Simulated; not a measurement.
# Ti2CO2 MXene monolayer in a perpendicular field

Aim: how the Ti2CO2 MXene monolayer screens a field along its normal, and what the field does to its bands. A positive field points along +c.

Method: plane-wave DFT, PBE-D3(BJ), built-in PAW (set soft_1); PAW set soft_1.

## 1. The starting structure

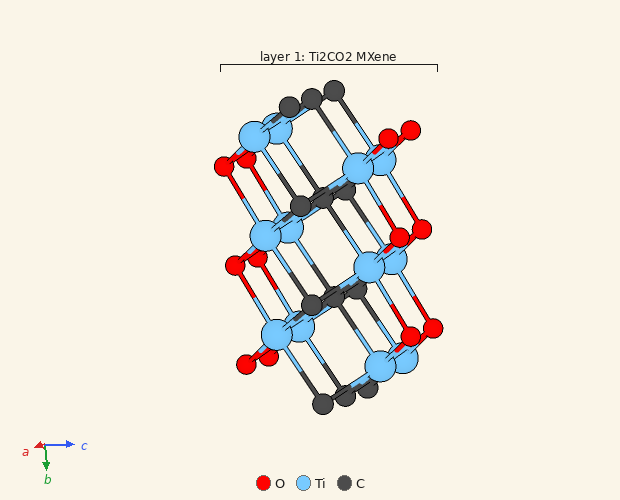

The cell as given, from the side, with the c axis across the page (oxygen red, titanium blue, carbon dark grey). 2×3×1 cells are drawn. Some periodic images of atoms are drawn too.

The cell holds 5 atoms: 2 O, 2 Ti and 1 C. Cell: a = 3.100 Å, b = 3.100 Å, c = 40.243 Å, α = 90.0°, β = 90.0°, γ = 120.0°. Vacuum lies along c.

## 2. Relaxing the slab

The starting cell is a guess, so the in-plane lattice and the atoms are relaxed first, with the slab cut off from its images along the normal.

Contents of input.yaml:

```yaml
crystal:
  lattice:
    - [3.10024, 0.0, 0.0]
    - [-1.55012, 2.6848865978, 0.0]
    - [0.0, 0.0, 40.2430602246]
  atoms:
    - { symbol: O, position: [0.3333333333, 0.6666666667, 0.4423122869] }
    - { symbol: Ti, position: [0.6666666667, 0.3333333333, 0.4696029054], spin: 1.0 }
    - { symbol: C, position: [0.0, 0.0, 0.5] }
    - { symbol: Ti, position: [0.3333333333, 0.6666666667, 0.5303970946], spin: 1.0 }
    - { symbol: O, position: [0.6666666667, 0.3333333333, 0.5576877131] }
  periodic: [true, true, false]
magnetization:
  spin_polarized: true
kpoints:
  mp_grid: { grid: [12, 12, 1] }
hamiltonian:
  xc: pbe
  dispersion: d3bj
  pseudopotentials: { kind: paw, paw: { folder: soft_1 } }
scf:
  occupations: { method: fermi_dirac, width: 0.05 }
  convergence: { dr2_threshold: 1.0e-09 }
relax:
  f_tol: 0.004
  max_steps: 90
  cell: {}
output:
  write_potential: true
  write_density: true
  volumetric_format: npy
```

Run with:

```sh
dft run input.yaml --threads 2 --pin off --max-ram 3072MiB --backend cpu --events-out ev --progress --plain --runs-dir out
```

Numbers of over 12 decimals in the logs are rounded to 6 here.

Output:

```text
Warning: relax.cell: scf.convergence.dr2_threshold = 1e-9 eV is looser than the 2.3318805884e-10 eV advised for a relaxation that steers and ends on the stress (1e-10 eV for each atom of the cell: 5, times the square of relax.cell.stress_2d_tol = 0.05 N/m over 14.6 Å (the atoms' height at the walk's start and 5 Å past either face), 3.415e-2 GPa, over a crystal's default 0.05). What an SCF threshold leaves in a stress goes as its square root, and in the free energy as the threshold itself, and one threshold admits the most on a small cell: [figures from the program's tests cut] Set scf.convergence.dr2_threshold to 2.3318805884e-10 eV or tighter. [rest of the remark cut]
Engine: dft, x86_64-unknown-linux-gnu
Pseudopotentials: kind: paw
Pseudopotential: O, paw, valence charge 6, recommended cutoff 420 eV (normal), soft_1/O.paw
Pseudopotential: Ti, paw, valence charge 12, recommended cutoff 420 eV (normal), soft_1/Ti.paw
Pseudopotential: C, paw, valence charge 4, recommended cutoff 420 eV (normal), soft_1/C.paw
Functional definition: PBE
  parameter kappa = 0.804
  parameter beta = 0.066725
  exchange = pbe_x(kappa = kappa, mu = beta*pi^2/3)
  correlation = pbe_c(beta = beta)
Crystal: 5 atoms, lattice volume = 334.975 Å³
Basis set: ecut = 420 eV, 6531 PW (Γ), exchange–correlation on 48×48×540 points (8 copies of the dense FFT grid, shifted against one another)
Bands: 26, of which v1, the nominal top of the filled ones, is band 20 counted from 1 (19 counted from 0)
Symmetry: 12 space group operations
Space group: P-3m1 (ITA 164), of the structure as read, at distance tolerance 6.9e-5 Å
Magnetic group: BNS 164.85 (UNI 1315), of the structure as read, at distance tolerance 6.9e-5 Å
k-points: 19 of 144
Non-local potential: O, projectors of the file, l = 0: 2, l = 1: 2, l = 2: 1
Non-local potential: Ti, projectors of the file, l = 0: 3, l = 1: 2, l = 2: 3, l = 3: 1
Non-local potential: C, projectors of the file, l = 0: 2, l = 1: 2, l = 2: 1
PAW form: soft (Blöchl's): semilocal exchange-correlation on the pseudo side does not see the compensation charge
PAW one-centre angular grid: O, 110 points (default); XC on 64 Gauss nodes
PAW one-centre angular grid: Ti, 590 points (default); XC on 64 Gauss nodes
PAW one-centre angular grid: C, 110 points (default); XC on 64 Gauss nodes
Initial density: superposition of atomic densities (neutral atoms: chi_scale 0, normalization atom)
Starting moments: Σ|m| = 2 μB on 2 of 5 sites
Initial wavefunctions: pseudopotential atomic-orbital guess
Functional: x = pbe(κ = 0.804, μ = 0.219515), c = pbe(β = 0.066725)
SCF iter   1: F=—  HF=-6396.780578 eV  |F-HF|=—  |Δ(HF+E_count)|=         —  Δρ=5.06e-2 (↑5.06e-2 ↓3.72e-2)  dr2=2.84e1  dr2_m=8.17e-1  M=0.000 μB ∫|m|=0.478 μB  β_m=0.30  ethr=3.10e-3  ⟨swp⟩=11.8  Hψ=6896  notcnv=0
Mixer restart at iter 1: flushing history
preconditioner: auto → Resta (q_TF=auto, 1.915 Å⁻¹)  ε∞=2.0  [insulator: Δε(μ)=1.477 eV  Ē_g=9.974 eV  σ=0.050 eV  W_gap=1.00  n_scr=24 (ndim 8)  ℏωp=9.9 eV  f_vac=0.799  D(μ)=0.00/eV (n_scr^D=0)  ε∞_Penn≈2.0  vacuum switching on, ρ_ref=7.2e-3 e/Å³]
spin=Collinear: Resta preconditioning applied to the charge; magnetization (m = ρ↑ − ρ↓) channel mixes plain (no charge-response kernel on spin).
SCF iter   2: F=—  HF=-6389.988808 eV  |F-HF|=—  |Δ(HF+E_count)|=    6.79e0  Δρ=1.54e-2 (↑1.54e-2 ↓1.38e-2)  dr2=1.34e0  dr2_m=3.44e-1  M=0.000 μB ∫|m|=0.620 μB  β_m=0.31  ethr=3.10e-3  ⟨swp⟩=5.4  Hψ=3281  notcnv=0  defer=43
SCF iter   3: F=—  HF=-6390.226070 eV  |F-HF|=—  |Δ(HF+E_count)|=   2.37e-1  Δρ=9.95e-3 (↑9.95e-3 ↓9.74e-3)  dr2=3.60e-1  dr2_m=1.76e-1  M=0.002 μB ∫|m|=0.501 μB  β_m=0.41  ethr=3.10e-3  ⟨swp⟩=2.8  Hψ=1827  notcnv=0  defer=41
SCF iter   4: F=—  HF=-6390.500758 eV  |F-HF|=—  |Δ(HF+E_count)|=   2.75e-1  Δρ=6.84e-3 (↑5.74e-3 ↓6.84e-3)  dr2=2.48e-1  dr2_m=6.14e-2  M=0.001 μB ∫|m|=0.407 μB  β_m=0.53  ethr=9.00e-4  ⟨swp⟩=3.3  Hψ=1922  notcnv=0  defer=38
SCF iter   5: F=—  HF=-6390.739710 eV  |F-HF|=—  |Δ(HF+E_count)|=         —  Δρ=1.89e-3 (↑1.89e-3 ↓1.51e-3)  dr2=2.36e-3  dr2_m=8.01e-3  M=-0.001 μB ∫|m|=0.152 μB  β_m=0.53  ethr=6.19e-4  ⟨swp⟩=3.3  Hψ=1925  notcnv=0  defer=39
SCF iter   6: F=—  HF=-6390.743520 eV  |F-HF|=—  |Δ(HF+E_count)|=   3.81e-3  Δρ=1.29e-3 (↑1.29e-3 ↓1.01e-3)  dr2=9.19e-4  dr2_m=3.58e-3  M=-0.001 μB ∫|m|=0.102 μB  β_m=0.76  ethr=5.91e-6  ⟨swp⟩=3.8  Hψ=2652  notcnv=0  defer=34
SCF iter   7: F=—  HF=-6390.745582 eV  |F-HF|=—  |Δ(HF+E_count)|=   2.06e-3  Δρ=3.72e-4 (↑2.96e-4 ↓3.72e-4)  dr2=5.86e-4  dr2_m=3.79e-5  M=-0.000 μB ∫|m|=0.010 μB  β_m=0.68  ethr=2.30e-6  ⟨swp⟩=3.5  Hψ=2459  notcnv=0  defer=32
SCF iter   8: F=—  HF=-6390.745349 eV  |F-HF|=—  |Δ(HF+E_count)|=   2.32e-4  Δρ=1.17e-4 (↑1.13e-4 ↓1.17e-4)  dr2=5.55e-5  dr2_m=1.24e-5  M=-0.000 μB ∫|m|=0.006 μB  β_m=0.84  ethr=1.47e-6  ⟨swp⟩=3.2  Hψ=2236  notcnv=0  defer=32
SCF iter   9: F=—  HF=-6390.745387 eV  |F-HF|=—  |Δ(HF+E_count)|=   3.82e-5  Δρ=4.23e-5 (↑4.23e-5 ↓4.22e-5)  dr2=8.90e-6  dr2_m=2.14e-6  M=-0.000 μB ∫|m|=0.003 μB  β_m=0.84  ethr=1.39e-7  ⟨swp⟩=3.6  Hψ=2082  notcnv=0  defer=32
SCF iter  10: F=—  HF=-6390.745386 eV  |F-HF|=—  |Δ(HF+E_count)|=   1.28e-6  Δρ=1.30e-5 (↑1.30e-5 ↓1.15e-5)  dr2=7.64e-7  dr2_m=3.87e-8  M=-0.000 μB ∫|m|=0.000 μB  β_m=0.92  ethr=2.23e-8  ⟨swp⟩=2.9  Hψ=2026  notcnv=0  defer=32
SCF iter  11: F=—  HF=-6390.745386 eV  |F-HF|=—  |Δ(HF+E_count)|=   3.53e-8  Δρ=4.43e-6 (↑4.43e-6 ↓4.20e-6)  dr2=9.05e-8  dr2_m=7.06e-10  M=0.000 μB ∫|m|=0.000 μB  β_m=0.87  ethr=1.91e-9  ⟨swp⟩=4.1  Hψ=2474  notcnv=0  defer=32
SCF iter  12: F=—  HF=-6390.745386 eV  |F-HF|=—  |Δ(HF+E_count)|=   2.04e-8  Δρ=7.48e-7 (↑7.48e-7 ↓6.28e-7)  dr2=1.61e-8  dr2_m=5.80e-11  M=-0.000 μB ∫|m|=0.000 μB  β_m=0.75  ethr=2.26e-10  ⟨swp⟩=3.0  Hψ=2002  notcnv=0  defer=32
SCF iter  13: F=—  HF=-6390.745386 eV  |F-HF|=—  |Δ(HF+E_count)|=   2.65e-9  Δρ=1.39e-7 (↑1.39e-7 ↓8.77e-8)  dr2=1.51e-10  dr2_m=1.03e-11  M=0.000 μB ∫|m|=0.000 μB  β_m=0.85  ethr=4.03e-11  ⟨swp⟩=3.4  Hψ=2066  notcnv=0  defer=32
SCF iter  14: F=-6390.745386 eV  HF=-6390.745386 eV  |F-HF|=8.73e-11  |Δ(HF+E_count)|=  7.28e-11  Δρ=7.02e-8 (↑7.02e-8 ↓5.73e-8)  dr2=5.38e-11  dr2_m=4.63e-13  M=0.000 μB ∫|m|=0.000 μB  ethr=1.00e-12  ⟨swp⟩=7.4  Hψ=6860  notcnv=0
[...]
relax step   6: F+E_penalty+E_count = -6391.59867042 eV  Δ(F+E_penalty+E_count) = -7.379e-5 eV  max|allowed force component| = 3.506e-4 eV/Å  Δτ_max = 0.0011 Å  P = -0.007 N/m  Ω = 316.006 Å³  energy of the carried Pulay correction = +7.590e-3 eV  fix = [c, alpha, beta]  reactions: c -0.000 N/m  (8 SCF iters, accepted)
[...]
relax step   7: F+E_penalty+E_count = -6391.59365219 eV  Δ(F+E_penalty+E_count) = +5.018e-3 eV  max|allowed force component| = 1.593e-3 eV/Å  Δτ_max = 0.0000 Å  P = -0.153 N/m  Ω = 316.006 Å³  fix = [c, alpha, beta]  reactions: c -0.000 N/m  stress off target by 1.53e-1 N/m on what of the cell is left free  SCF on the basis re-selected at this cell (its energy is not comparable with the rows above)  (8 SCF iters)
[...]
relax step   8: F+E_penalty+E_count = -6391.59378661 eV  Δ(F+E_penalty+E_count) = -1.344e-4 eV  max|allowed force component| = 6.644e-4 eV/Å  Δτ_max = 0.0008 Å  P = +0.012 N/m  Ω = 315.721 Å³  energy of the carried Pulay correction = +1.045e-4 eV  fix = [c, alpha, beta]  reactions: c +0.000 N/m  (10 SCF iters, accepted)
iter 1 solved again at ethr=6.44e-8 eV; its pass at ethr=3.10e-3 eV (dr2=2.58e-5 eV) is discarded
SCF iter   1: F=—  HF=-6391.593690 eV  |F-HF|=—  |Δ(HF+E_count)|=         —  Δρ=7.75e-7 (↑7.75e-7 ↓7.74e-7)  dr2=2.51e-9  dr2_m=1.77e-13  M=-0.000 μB ∫|m|=0.000 μB  β_m=0.65  ethr=6.44e-8  ⟨swp⟩=6.5  Hψ=11416  notcnv=0
eigensolver tolerance schedule: the retry pair's looser diagonalisation over-reported the residual by 10253.73 of it (diagonalisation noise at 0.27 of the residual, at the tolerance the schedule requests for it); recorded, not acted on — ethr = c·dr2/N_el stays at c = 1.0e-1
preconditioner: auto → Resta (q_TF=auto, 1.934 Å⁻¹)  ε∞=2.3  [insulator: Δε(μ)=0.305 eV  Ē_g=8.870 eV  σ=0.050 eV  W_gap=0.89  n_scr=24 (ndim 8)  ℏωp=10.2 eV  f_vac=0.815  D(μ)=0.08/eV (n_scr^D=2)  ε∞_Penn≈2.3  vacuum switching on, ρ_ref=5.7e-3 e/Å³]
spin=Collinear: Resta preconditioning applied to the charge; magnetization (m = ρ↑ − ρ↓) channel mixes plain (no charge-response kernel on spin).
SCF iter   2: F=—  HF=-6391.593720 eV  |F-HF|=—  |Δ(HF+E_count)|=   2.97e-5  Δρ=3.53e-7 (↑3.50e-7 ↓3.53e-7)  dr2=1.10e-9  dr2_m=4.09e-14  M=-0.000 μB ∫|m|=0.000 μB  β_m=0.44  ethr=6.28e-12  ⟨swp⟩=5.8  Hψ=3850  notcnv=0
SCF iter   3: F=—  HF=-6391.593720 eV  |F-HF|=—  |Δ(HF+E_count)|=  9.05e-10  Δρ=2.13e-7 (↑2.12e-7 ↓2.13e-7)  dr2=1.80e-10  dr2_m=2.60e-14  M=-0.000 μB ∫|m|=0.000 μB  β_m=0.61  ethr=2.75e-12  ⟨swp⟩=3.1  Hψ=1691  notcnv=0
SCF iter   4: F=-6391.593720 eV  HF=-6391.593720 eV  |F-HF|=4.44e-10  |Δ(HF+E_count)|=  7.35e-10  Δρ=1.74e-7 (↑1.71e-7 ↓1.74e-7)  dr2=4.80e-10  dr2_m=7.71e-15  M=-0.000 μB ∫|m|=0.000 μB  ethr=1.00e-12  ⟨swp⟩=11.3  Hψ=7307  notcnv=0
the starting moments were not kept: the SCF closed with an absolute magnetisation of 1.4e-7 μB, where they sum to 2 μB in size (2 sites). That is at most 0.1 of that sum. Measured as dr2_m measures the in/out step, that magnetisation stands 3.5e-15 eV from none, at or under the dr2_threshold of 1.0e-9 eV: it is no larger than a step whose dr2_m would equal this threshold.
SCF 9 converged in 4 iterations: F = -6391.593720 eV  dr2 = 4.80e-10
relax step   9: F+E_penalty+E_count = -6391.59371977 eV  Δ(F+E_penalty+E_count) = +6.684e-5 eV  max|allowed force component| = 6.542e-4 eV/Å  Δτ_max = 0.0000 Å  P = +0.011 N/m  Ω = 315.721 Å³  fix = [c, alpha, beta]  reactions: c +0.000 N/m  stress off target by 1.08e-2 N/m on what of the cell is left free  SCF on the basis re-selected at this cell (its energy is not comparable with the rows above)  (4 SCF iters)
basis re-selected at this cell: Δ(F+E_penalty+E_count) = +6.684e-5 eV, ΔP = -0.002 N/m vs the last step (what re-selecting the basis moved, of the pressure what is left beyond the Pulay correction that the steps carried, after the strain that the cell walked since its last selection, with what the two solves' SCF thresholds leave and, on support functions, any second-order correction that the steps lacked; it is no m [...]
WARN: The input density's exchange-correlation potential varies sharply where the density is thin. Do not read a vacuum level from v_tot or v_xc, or from such a field of the output density. On a cell that repeats whose density bears no net charge and no dipole along the vacuum's axis use v_es (v_loc + v_h of the components); under efield.dipole_correction with no amplitude use v_es + v_field, which holds any external [...]
SCF converged after 4 iterations
Magnetization: -0.0000 μB (20.0000 up, 20.0000 down)
Absolute magnetization: 0.0000 μB (∫|ρ↑−ρ↓|, with the PAW one-centre terms)
Spin contamination: 0.0000 ħ² per cell (⟨S²⟩ above its minimum at these occupations)
Per-site moments (μB) at R_I (Å): [(-1.5011688321644783e-8, 0.809944), (2.0784792738178477e-8, 0.809944), (-3.999549968682794e-8, 0.895693), (2.0784792711559183e-8, 0.809944), (-1.501168836056032e-8, 0.809944)]
Free energy (F): -6391.593720 eV
Harris-Foulkes:  -6391.593720 eV  (|F-HF|=4.44e-10)
Internal energy: -6391.592741 eV  (E = F + TS)
E sigma→0 (E₀):  -6391.593230 eV
Entropy (-TS):   -0.000979 eV (-0.196 meV/atom)
Fermi energy:    -5.713140 eV
--- Per-component energies (eV) ---
  E_band       = -1036.487385
  E_kinetic    = 982.894181
  E_local      = -153251.780692  (includes V_loc(G=0)·N_el)
  E_nonlocal   = 244.563732
  E_hartree    = 75979.105729
  E_xc         = -424.964283
  E_vxc        = -534.894685  (∫ρ·V_xc dr)
  E_paw        = -2505.624342  (= ΣΔE_a)
  E_vpaw       = -435.480357  (= ΣTr[D̂ρ^β])
  E_aug_tail   = 0.001440  (compensation charges beyond the density's cutoff)
  E_ewald      = 72585.383748
  E_disp       = -1.172253  (pairwise vdW)
  E_smearing   = -0.000979  (= −TS)
  E_closure    = 0.000000  (closes the sum)
  Σ components = -6391.593720   (vs F -6391.593720, Δ=0.00e0)
--- Forces (eV/Å), atoms counted from 1 ---
  atom   1  O     -0.00000000     0.00000000     0.00022892
  atom   2  Ti     0.00000000     0.00000000     0.00065418
  atom   3  C      0.00000000     0.00000000     0.00000000
  atom   4  Ti    -0.00000000    -0.00000000    -0.00065418
  atom   5  O      0.00000000    -0.00000000    -0.00022892
  max |Σ_I F_I| component: 9.25e-18 eV/Å
--- 2D stress c σ (N/m, compression-positive) ---
        0.010800      -0.000000       0.000000
       -0.000000       0.010800      -0.000000
        0.000000      -0.000000       0.000000
  P = ½ c Tr σ = 0.0108 N/m
--- Band table (eV; the first three rows and the last of 38) ---
  k-point 0 ↑: bands = [... 16 lower, -10.3523, -6.9772, -5.8351, -5.8351, -5.1720, -5.1720, -4.3456, -4.3456, ... 2 higher]
  k-point 1 ↑: bands = [... 16 lower, -10.1670, -6.8604, -6.5883, -6.3064, -4.9832, -4.7169, -4.4322, -4.3030, ... 2 higher]
  k-point 2 ↑: bands = [... 16 lower, -9.8534, -7.7623, -6.8770, -6.8428, -5.1367, -4.4733, -4.1674, -3.8714, ... 2 higher]
  k-point 18 ↓: bands = [... 16 lower, -9.9240, -9.0112, -8.7056, -8.7056, -4.6455, -4.2152, -4.2152, -3.3954, ... 2 higher]
  the weakly bound empty levels are not read free of the cell's end (no_gap_told)
--- Relaxed structure (7 steps of the walk, 7 accepted, 2 SCFs on fresh bases) ---
  F+E_penalty+E_count = -6391.59371977 eV   max|allowed force component| = 6.542e-4 eV/Å   (the final SCF, on the basis selected at the relaxed cell)
  cell:  # Å, volume = 315.7209 Å³
    - [3.009822, 0.0, 0]
    - [-1.504911, 2.606583, 0]
    - [0, 0, 40.2430602246]
  atoms:
    - { symbol: O, position: [0.333333, 0.666667, 0.444931] }
    - { symbol: Ti, position: [0.666667, 0.333333, 0.467647] }
    - { symbol: C, position: [0, 0, 0.5] }
    - { symbol: Ti, position: [0.333333, 0.666667, 0.532353] }
    - { symbol: O, position: [0.666667, 0.333333, 0.555069] }
```

Run time: 66 s. Hardware: 2 threads of Intel Xeon 6975P-C (Granite Rapids), shared host; peak memory 0.86 GiB; 2.2 min of CPU time.

Step by step:

```tsv
step	energy less that of the first step (eV)	largest force component (eV/Å)	volume (Å³)
1	0.0000	3.5621	334.97
2	-0.7903	0.8175	317.96
3	-0.8253	0.5486	319.47
4	-0.8531	0.0641	316.04
5	-0.8532	0.0359	316.08
6	-0.8533	0.0004	316.01
7*	-0.8483	0.0016	316.01
8	-0.8484	0.0007	315.72
9*	-0.8483	0.0007	315.72
```

Relaxation steps marked * repeat the geometry before them on a plane-wave basis chosen anew for their cell, so energy and pressure can jump there.

The run keeps the 12 symmetry operations that it works with, so distortions that break them were not tested.

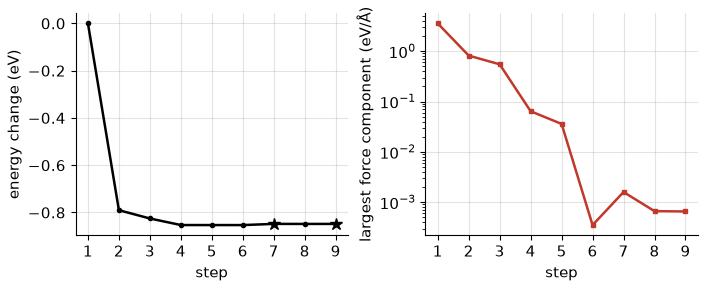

Energy and largest force along the relaxation. Stars mark steps on a basis chosen anew.

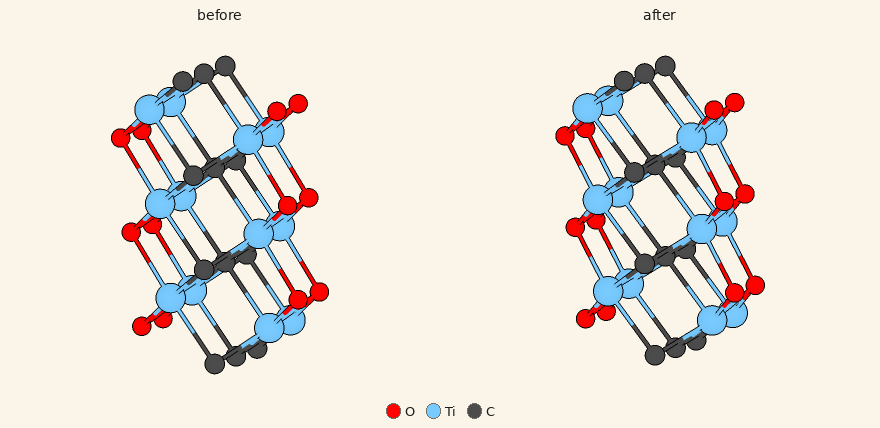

Before and after, at one scale.

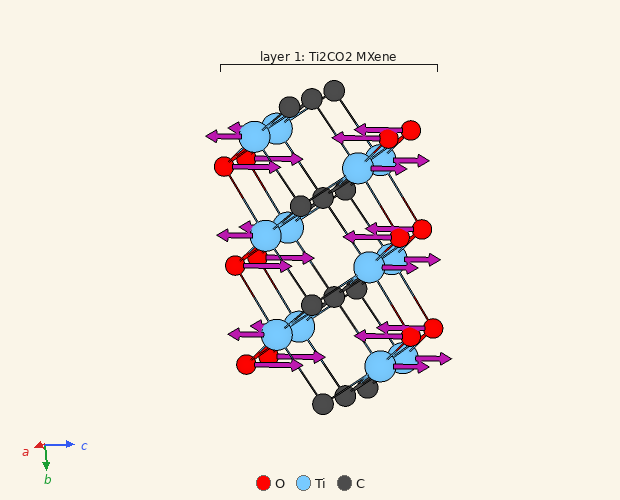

Displacements in the relaxation, exaggerated, measured against the changing cell; the longest in the cell stands for 0.11 Å. 2×3×1 cells are drawn. Some periodic images of atoms are drawn too.

```tsv
cell as run	before	after	change
a (Å)	3.100	3.010	-2.9 %
b (Å)	3.100	3.010	-2.9 %
```

The atoms that moved most (Å, along periodic axes as changes of fractional coordinates times the final cell, across vacuum about the mean position):

```tsv
atom	dx	dy	dz	length
O5	0.000	0.000	-0.105	0.105
O1	0.000	0.000	0.105	0.105
Ti4	0.000	0.000	0.079	0.079
Ti2	0.000	0.000	-0.079	0.079
```

Final coordinates:

```xyz
5
Lattice="3.0098 0.0000 0.0000 -1.5049 2.6066 0.0000 0.0000 0.0000 40.2431" Properties=species:S:1:pos:R:3
O     0.0000    1.7377   17.9054
Ti    1.5049    0.8689   18.8195
C     0.0000    0.0000   20.1215
Ti    0.0000    1.7377   21.4235
O     1.5049    0.8689   22.3377
```

Numbers from this step:

| Quantity | Value |
| --- | --- |
| energy at zero smearing | -6391.5932 eV |

The lattice constant a goes from 3.100 to 3.010 Å.

(Part 1 of 2 ends here.)

[Logs are printed without paths, hosts, clocks, repeated set-up lines and the standing remarks that a program may print on its own settings, such as how far it seeks lower states.]

[Hosts, paths, dates, database ids (printed as entryN), source tags and the programs' standing remarks are cut or masked in the printed files.]

[Maps of the electrostatic potential energy from the program leave out the sawtooth potential of an applied field or a dipole correction, so their vacuum need not be flat; planar profiles and work functions include it.]
